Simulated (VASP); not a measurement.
# LaGe3Ir with rev-vdW-DF2: from relaxation to properties, part 4 of 5

Wanted: the relaxed cell of LaGe3Ir and its properties. The start is a computed cell from the Materials Project.

VASP 6.6.1; rev-vdW-DF2; plane waves and PAW (La, Ge_d, Ir).

So far. Step 4 (Band structure (rev-vdW-DF2)): There is no gap at this level. Step 5 (Density of states (rev-vdW-DF2)): The finer mesh and the other smearing move the Fermi level by +0.03 eV from the 7×7×7 run, a small shift, which tests the Fermi level alone. Of the states within 0.3 eV of the Fermi level, the largest shares in the PAW spheres are Ir d 20 %, Ge p 20 % and La d 7 %. The rest lies in smaller channels or between the spheres. The relaxed cell has a = 4.450, c = 10.096 Å (conventional setting).

### Step 6. Zone-centre phonons (rev-vdW-DF2)

Zone-centre modes test whether the atoms sit at a minimum within this cell. IBRION = 6 takes the force constants from differences of forces between displaced cells, so the forces must be tight.

Input file INCAR:

```
SYSTEM = LaGe3Ir
PREC = Accurate
ENCUT = 410
EDIFF = 1E-08
NELM = 100
ISMEAR = 1
SIGMA = 0.2
LREAL = .FALSE.
ALGO = Normal
GGA = MK
AGGAC = 0
LUSE_VDW = .TRUE.
PARAM1 = 0.1234
PARAM2 = 0.711357
ZAB_VDW = -1.8867
LASPH = .TRUE.
NBANDS = 38
LORBIT = 11
LWAVE = .FALSE.
LCHARG = .FALSE.
KPAR = 4
IBRION = 6
NFREE = 2
POTIM = 0.015
ISIF = 2
NSW = 1
```

Input file POSCAR:

```
LaGe3Ir
1.0
    0.0000000000     -4.4496803718      0.0000000000
   -4.4496803718      0.0000000000      0.0000000000
    2.2248401859     -2.2248401859     -5.0478798810
La Ge Ir
1 3 1
Direct
    0.5794644709      0.4205355291      0.8410710582
    0.3431712887      0.1568287113      0.3136574225
    0.8431712887      0.6568287113      0.3136574225
    0.9994738649      0.0005261351      0.0010522703
    0.2377565768      0.7622434232      0.5244868464
```

Input file KPOINTS:

```
Automatic mesh
0
Gamma
8 8 8
0 0 0
```

The projector-augmented-wave data sets are La, Ge_d and Ir (PBE family, release 64).

Launch:

```bash
$ mpirun -np 4 vasp_std
```

Log:

```text
[... set-up lines as in an earlier step ...]
 entering main loop
       N       E                     dE             d eps       ncg     rms          rms(c)
DAV:   1     0.607810702809E+03    0.60781E+03   -0.24000E+04  5044   0.345E+03
DAV:   2     0.127480747142E+03   -0.48033E+03   -0.44457E+03  4588   0.758E+02
DAV:   3    -0.236504655615E+01   -0.12985E+03   -0.12175E+03  4896   0.246E+02
DAV:   4    -0.180155559997E+02   -0.15651E+02   -0.14930E+02  7014   0.820E+01
DAV:   5    -0.188211207183E+02   -0.80556E+00   -0.80082E+00  7444   0.184E+01    0.125E+01
DAV:   6    -0.184850780816E+02    0.33604E+00   -0.98609E+00  8040   0.198E+01    0.425E+00
DAV:   7    -0.181503272921E+02    0.33475E+00   -0.35396E+00  6762   0.111E+01    0.360E+00
DAV:   8    -0.181103340716E+02    0.39993E-01   -0.39771E-01  6722   0.471E+00    0.803E-01
DAV:   9    -0.181014385442E+02    0.88955E-02   -0.15946E-01  6728   0.302E+00    0.366E-01
DAV:  10    -0.181001308249E+02    0.13077E-02   -0.16314E-02  7044   0.960E-01    0.105E-01
DAV:  11    -0.181002369141E+02   -0.10609E-03   -0.23874E-03  7062   0.276E-01    0.402E-02
DAV:  12    -0.181002373233E+02   -0.40919E-06   -0.19535E-04  8112   0.116E-01    0.125E-02
DAV:  13    -0.181002413493E+02   -0.40260E-05   -0.23648E-05  6608   0.520E-02    0.559E-03
DAV:  14    -0.181002406792E+02    0.67005E-06   -0.20517E-06  7376   0.175E-02    0.256E-03
DAV:  15    -0.181002405187E+02    0.16054E-06   -0.80709E-07  7378   0.102E-02    0.626E-04
DAV:  16    -0.181002405669E+02   -0.48267E-07   -0.15104E-07  6686   0.516E-03    0.394E-04
DAV:  17    -0.181002405421E+02    0.24824E-07   -0.18719E-08  4092   0.119E-03    0.157E-04
DAV:  18    -0.181002405257E+02    0.16373E-07   -0.55481E-09  3544   0.850E-04    0.821E-05
DAV:  19    -0.181002405239E+02    0.18426E-08   -0.20827E-09  3250   0.593E-04
   1 F= -.18100241E+02 E0= -.18100967E+02  d E =0.218069E-02
 Found     9 degrees of freedom:
 Finite differences POTIM= 0.01500 DOF=   9
 bond charge predicted
       N       E                     dE             d eps       ncg     rms          rms(c)
DAV:   1    -0.180968282254E+02    0.34123E-02   -0.47368E-01 13328   0.245E+00    0.152E-01
DAV:   2    -0.180995746288E+02   -0.27464E-02   -0.30576E-02 15480   0.833E-01    0.739E-02
DAV:   3    -0.180997031048E+02   -0.12848E-03   -0.14457E-03 19764   0.186E-01    0.586E-02
DAV:   4    -0.180997316410E+02   -0.28536E-04   -0.35026E-04 16624   0.823E-02    0.129E-02
DAV:   5    -0.180997372452E+02   -0.56042E-05   -0.73023E-05 17410   0.440E-02    0.103E-02
DAV:   6    -0.180997390708E+02   -0.18256E-05   -0.32214E-05 16648   0.210E-02    0.340E-03
DAV:   7    -0.180997386940E+02    0.37672E-06   -0.38203E-06 16322   0.983E-03    0.132E-03
DAV:   8    -0.180997387065E+02   -0.12438E-07   -0.29029E-07 15620   0.294E-03    0.693E-04
DAV:   9    -0.180997387003E+02    0.61882E-08   -0.49503E-08 14988   0.136E-03
   2 F= -.18099739E+02 E0= -.18100467E+02  d E =0.218472E-02
[... from here on, the cycles between the ionic steps are left out ...]
   3 F= -.18099734E+02 E0= -.18100463E+02  d E =0.218475E-02
   4 F= -.18099821E+02 E0= -.18100583E+02  d E =0.228642E-02
   5 F= -.18099340E+02 E0= -.18100023E+02  d E =0.204844E-02
   6 F= -.18098709E+02 E0= -.18099436E+02  d E =0.218155E-02
   7 F= -.18098730E+02 E0= -.18099457E+02  d E =0.218154E-02
   8 F= -.18099808E+02 E0= -.18100533E+02  d E =0.217593E-02
   9 F= -.18099788E+02 E0= -.18100514E+02  d E =0.217592E-02
  10 F= -.18098931E+02 E0= -.18099615E+02  d E =0.205267E-02
  11 F= -.18099807E+02 E0= -.18100583E+02  d E =0.233059E-02
  12 F= -.18099599E+02 E0= -.18100329E+02  d E =0.218962E-02
  13 F= -.18099599E+02 E0= -.18100329E+02  d E =0.218959E-02
  14 F= -.18098909E+02 E0= -.18099665E+02  d E =0.227025E-02
  15 F= -.18098695E+02 E0= -.18099388E+02  d E =0.207909E-02
  16 F= -.18098893E+02 E0= -.18099620E+02  d E =0.218105E-02
  17 F= -.18098892E+02 E0= -.18099619E+02  d E =0.218105E-02
  18 F= -.18098893E+02 E0= -.18099639E+02  d E =0.223923E-02
 Finite differences progress:
  Degree of freedom:   9/  9
  Displacement:        1/  2
  Total:              17/ 18
 bond charge predicted
       N       E                     dE             d eps       ncg     rms          rms(c)
DAV:   1    -0.180902919813E+02    0.86010E-02   -0.39010E+00  5092   0.538E+00    0.236E-01
DAV:   2    -0.180984520224E+02   -0.81600E-02   -0.87202E-02  6518   0.212E+00    0.207E-01
DAV:   3    -0.180983008784E+02    0.15114E-03   -0.32086E-03  6094   0.277E-01    0.153E-01
DAV:   4    -0.180979064729E+02    0.39441E-03   -0.75990E-04  7360   0.210E-01    0.616E-02
DAV:   5    -0.180978690062E+02    0.37467E-04   -0.22874E-04  6998   0.890E-02    0.137E-02
DAV:   6    -0.180978669528E+02    0.20533E-05   -0.29810E-05  6664   0.717E-02    0.849E-03
DAV:   7    -0.180978674701E+02   -0.51727E-06   -0.34115E-06  7416   0.148E-02    0.388E-03
DAV:   8    -0.180978674581E+02    0.12004E-07   -0.79800E-07  6910   0.712E-03    0.168E-03
DAV:   9    -0.180978674607E+02   -0.25939E-08   -0.18287E-07  5094   0.363E-03    0.422E-04
DAV:  10    -0.180978674799E+02   -0.19238E-07   -0.42725E-08  5368   0.180E-03    0.194E-04
DAV:  11    -0.180978674780E+02    0.19627E-08   -0.52661E-09  3264   0.119E-03
  19 F= -.18097867E+02 E0= -.18098570E+02  d E =0.210655E-02
 Finite differences progress:
  Degree of freedom:   9/  9
  Displacement:        2/  2
  Total:              18/ 18
```

It took 37 min on 4 MPI ranks of Intel Xeon Platinum 8259CL at 2.50GHz (Skylake/Cascade Lake), shared host; peak memory 3.2 GiB.

Parts of OUTCAR (step 6):

```text
   k-points           NKPTS =     59   k-points in BZ     NKDIM =     59   number of bands    NBANDS=     38

   NELECT =      62.0000    total number of electrons

 E-fermi :   8.2316

 k-point     1 :       0.0000    0.0000    0.0000
  band No.  band energies     occupation
    ...
     28       5.5990      2.00000
     29       6.7803      2.00000
     30       6.7803      2.00000
     31       8.1745      1.46165
     32       8.1745      1.46165
     33       9.4389     -0.00000
     34       9.5438     -0.00000
     35      10.0704     -0.00000
     36      10.0845     -0.00000
     37      10.0845     -0.00000
    ...

Total vdW correction in eV:      9.3628641

  Total       -0.1593208     -0.1593208      0.2912265      0.0000000      0.0000000      0.0000000
  in kB       -2.5539736     -2.5539736      4.6684723      0.0000000      0.0000000      0.0000000
  external PRESSURE =      -0.1464916 kB  Pullay stress =       0.0000000 kB

 POSITION                                       TOTAL-FORCE (eV/Angst)
 -----------------------------------------------------------------------------------
      0.00000     -4.44968     -4.24563        -0.000000      0.000000      0.003107
     -0.00000     -2.22484     -1.58330        -0.000000      0.000000     -0.081719
     -2.22484     -4.44968     -1.58330        -0.000000      0.000000     -0.081719
      0.00000     -4.44968     -0.00531         0.000000     -0.000000     -0.124314
     -2.22484     -2.22484     -2.66255         0.000000     -0.000000      0.284644
 -----------------------------------------------------------------------------------
    total drift:                                0.000489     -0.000487     -0.001227

  FREE ENERGIE OF THE ION-ELECTRON SYSTEM (eV)
  ---------------------------------------------------
  free  energy   TOTEN  =       -18.0978674780 eV

  energy  without entropy=      -18.0999740253  energy(sigma->0) =      -18.09856966

Total vdW correction in eV:      9.3628623

 Eigenvectors and eigenvalues of the dynamical matrix
 ----------------------------------------------------

   1 f  =    7.573684 THz    47.586860 2PiTHz  252.630908 cm-1    31.322226 meV
             X         Y         Z           dx          dy          dz
      0.000000 -4.449680 -4.245626     0.022466    0.020680    0.000000
     -0.000000 -2.224840 -1.583305    -0.650188    0.090772   -0.000000
     -2.224840 -4.449680 -1.583305     0.098613   -0.598489   -0.000000
      0.000000 -4.449680 -0.005312    -0.014549   -0.013393    0.000000
     -2.224840 -2.224840 -2.647547     0.328856    0.302708    0.000000

   2 f  =    7.573684 THz    47.586860 2PiTHz  252.630908 cm-1    31.322226 meV
             X         Y         Z           dx          dy          dz
      0.000000 -4.449680 -4.245626     0.020680   -0.022466   -0.000000
     -0.000000 -2.224840 -1.583305    -0.598489   -0.098613   -0.000000
     -2.224840 -4.449680 -1.583305     0.090772    0.650188    0.000000
      0.000000 -4.449680 -0.005312    -0.013393    0.014549   -0.000000
     -2.224840 -2.224840 -2.647547     0.302708   -0.328856    0.000000

   3 f  =    7.368300 THz    46.296395 2PiTHz  245.780037 cm-1    30.472827 meV
             X         Y         Z           dx          dy          dz
      0.000000 -4.449680 -4.245626    -0.000000    0.000000   -0.083962
     -0.000000 -2.224840 -1.583305     0.000000    0.000000    0.180583
     -2.224840 -4.449680 -1.583305    -0.000000   -0.000000    0.180583
      0.000000 -4.449680 -0.005312     0.000000   -0.000000   -0.880273
     -2.224840 -2.224840 -2.647547    -0.000000    0.000000    0.390960

   4 f  =    6.141929 THz    38.590881 2PiTHz  204.872713 cm-1    25.400968 meV
             X         Y         Z           dx          dy          dz
      0.000000 -4.449680 -4.245626    -0.000000    0.000000   -0.247001
     -0.000000 -2.224840 -1.583305     0.000000    0.000000    0.577937
     -2.224840 -4.449680 -1.583305    -0.000000   -0.000000    0.577937
[...]
X         Y         Z           dx          dy          dz
      0.000000 -4.449680 -4.245626     0.249224    0.308268    0.000000
     -0.000000 -2.224840 -1.583305     0.033279   -0.632424   -0.000000
     -2.224840 -4.449680 -1.583305    -0.511291    0.041163   -0.000000
      0.000000 -4.449680 -0.005312    -0.181567   -0.224583   -0.000000
     -2.224840 -2.224840 -2.647547     0.194057    0.240032   -0.000000

   9 f  =    3.375544 THz    21.209165 2PiTHz  112.596011 cm-1    13.960120 meV
             X         Y         Z           dx          dy          dz
      0.000000 -4.449680 -4.245626     0.308268   -0.249224    0.000000
     -0.000000 -2.224840 -1.583305     0.041163    0.511291   -0.000000
     -2.224840 -4.449680 -1.583305    -0.632424   -0.033279   -0.000000
      0.000000 -4.449680 -0.005312    -0.224583    0.181567   -0.000000
     -2.224840 -2.224840 -2.647547     0.240032   -0.194057   -0.000000

  10 f  =    3.346939 THz    21.029439 2PiTHz  111.641871 cm-1    13.841822 meV
             X         Y         Z           dx          dy          dz
      0.000000 -4.449680 -4.245626     0.000000    0.000000   -0.824745
     -0.000000 -2.224840 -1.583305     0.000000   -0.000000    0.029959
     -2.224840 -4.449680 -1.583305    -0.000000    0.000000    0.029959
      0.000000 -4.449680 -0.005312    -0.000000   -0.000000    0.302365
     -2.224840 -2.224840 -2.647547     0.000000    0.000000    0.476000

  11 f  =    2.734462 THz    17.181130 2PiTHz   91.211827 cm-1    11.308820 meV
             X         Y         Z           dx          dy          dz
      0.000000 -4.449680 -4.245626     0.036041    0.703342    0.000000
     -0.000000 -2.224840 -1.583305    -0.014396    0.004048   -0.000000
     -2.224840 -4.449680 -1.583305     0.000207   -0.280934   -0.000000
      0.000000 -4.449680 -0.005312     0.013782    0.268950   -0.000000
     -2.224840 -2.224840 -2.647547    -0.030377   -0.592804   -0.000000

  12 f  =    2.734462 THz    17.181130 2PiTHz   91.211827 cm-1    11.308820 meV
             X         Y         Z           dx          dy          dz
      0.000000 -4.449680 -4.245626    -0.703342    0.036041   -0.000000
     -0.000000 -2.224840 -1.583305     0.280934    0.000207    0.000000
     -2.224840 -4.449680 -1.583305    -0.004048   -0.014396   -0.000000
      0.000000 -4.449680 -0.005312    -0.268950    0.013782    0.000000
     -2.224840 -2.224840 -2.647547     0.592804   -0.030377    0.000000

  13 f/i=    0.002331 THz     0.014646 2PiTHz    0.077755 cm-1     0.009640 meV
             X         Y         Z           dx          dy          dz
      0.000000 -4.449680 -4.245626    -0.024899   -0.502023   -0.000000
     -0.000000 -2.224840 -1.583305    -0.018016   -0.363511   -0.000000
     -2.224840 -4.449680 -1.583305    -0.018029   -0.363236   -0.000000
      0.000000 -4.449680 -0.005312    -0.018035   -0.363622   -0.000000
     -2.224840 -2.224840 -2.647547    -0.029310   -0.590947   -0.000000

  14 f/i=    0.002331 THz     0.014646 2PiTHz    0.077755 cm-1     0.009640 meV
             X         Y         Z           dx          dy          dz
      0.000000 -4.449680 -4.245626     0.502023   -0.024899    0.000000
     -0.000000 -2.224840 -1.583305     0.363236   -0.018029    0.000000
     -2.224840 -4.449680 -1.583305     0.363511   -0.018016    0.000000
      0.000000 -4.449680 -0.005312     0.363622   -0.018035    0.000000
     -2.224840 -2.224840 -2.647547     0.590947   -0.029310    0.000000

  15 f/i=    0.006245 THz     0.039241 2PiTHz    0.208326 cm-1     0.025829 meV
             X         Y         Z           dx          dy          dz
      0.000000 -4.449680 -4.245626     0.000000   -0.000000   -0.501734
     -0.000000 -2.224840 -1.583305     0.000000   -0.000000   -0.363980
     -2.224840 -4.449680 -1.583305     0.000000   -0.000000   -0.363980
      0.000000 -4.449680 -0.005312     0.000000   -0.000000   -0.364421
     -2.224840 -2.224840 -2.647547     0.000000   -0.000000   -0.592028

 ELASTIC MODULI CONTR FROM IONIC RELAXATION (kBar)
 Direction    XX          YY          ZZ          XY          YZ          ZX
 --------------------------------------------------------------------------------
 XX        -210.8016    -30.6102     36.5451      0.0000      0.0000     -0.0000
 YY         -30.6102   -210.8016     36.5451      0.0000      0.0000     -0.0000
 ZZ          36.5451     36.5451   -517.0476      0.0000     -0.0000     -0.0000
 XY           0.0000      0.0000      0.0000      0.0000      0.0000      0.0000
 YZ           0.0000      0.0000     -0.0000      0.0000   -212.7236     -0.0000
 ZX          -0.0000     -0.0000     -0.0000      0.0000     -0.0000   -212.7236
 --------------------------------------------------------------------------------

[... 6 parts as in an earlier step ...]

[... 10 further parts left out ...]
```

CONTCAR:

```
LaGe3Ir
   1.00000000000000
     0.0000000000000000   -4.4496803718000004    0.0000000000000000
    -4.4496803718000004    0.0000000000000000    0.0000000000000000
     2.2248401859000002   -2.2248401859000002   -5.0478798810000001
  La              Ge              Ir
     1     3     1
Direct
     0.5794644708999996    0.4205355291000004    0.8410710582000007
     0.3431712886999989    0.1568287113000011    0.3136574225000004
     0.8431712886999989    0.6568287113000011    0.3136574225000004
     0.9994738648999970    0.0005261351000030    0.0010522703000007
     0.2362708045199945    0.7637291954800056    0.5274583909600181
```

The last energy, forces, stress and levels in OUTCAR belong to the last displaced cell, not to the cell of POSCAR.

Numbers from this step:

```yaml
bands: 38
irreducible_k_points: 59
pressure_of_the_cell: 0.04100 GPa
largest_force_of_the_cell: 0.03274 eV/Å
```

Modes at Γ, with each element's share of the kinetic energy:

```csv
mode,frequency (cm⁻¹),symmetry,La %,Ge %,Ir %
1,-0.2,acoustic,25,40,35
2,-0.1,acoustic,25,40,35
3,-0.1,acoustic,25,40,35
4,91.2,E,50,15,35
5,91.2,E,50,15,35
6,111.6,A1,68,9,23
7,112.6,E,16,75,10
8,112.6,E,16,75,10
9,161.9,B,0,100,0
10,166.4,E,9,90,0
11,166.4,E,9,90,0
12,204.9,A1,6,67,27
13,245.8,A1,1,84,15
14,252.6,E,0,80,20
15,252.6,E,0,80,20
```

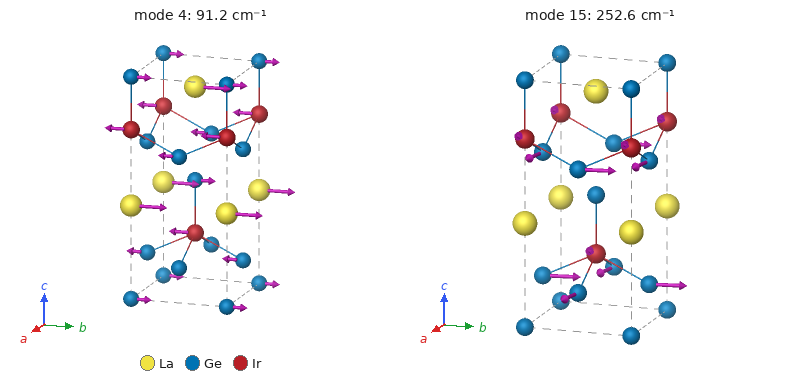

Displacement patterns of modes 4 and 15 at Γ; arrows are exaggerated. Bonds to atoms that aren't drawn are left out. Some periodic images of atoms are drawn too.

The three acoustic modes lie within 0.2 cm⁻¹ of zero, and all others are real. By the characters of their eigenvectors the optical modes sort into (cm⁻¹) Raman active: E 91, A1 112, E 113, B 162, E 166, A1 205, A1 246, E 253; infrared active: E 91, A1 112, E 113, E 166, A1 205, A1 246, E 253. B labels carry no number here, since it depends on the setting of the axes.

(Continued in part 5 of 5.)

[Lines on the potential files, build, host, timing and source positions are cut from VASP's logs without a mark.]

[Logs are printed without paths, hosts, clocks, repeated set-up lines and the standing remarks that a program may print on its own settings, such as how far it seeks lower states.]

[Hosts, paths, dates, database ids (printed as entryN), source tags and the programs' standing remarks are cut or masked in the printed files.]

[A measured line is paired with the nearest computed mode of its activity, which favours agreement.]

[In band tables of VASP the shares of atoms and orbitals are scaled to a sum of 1 inside the atoms' spheres.]
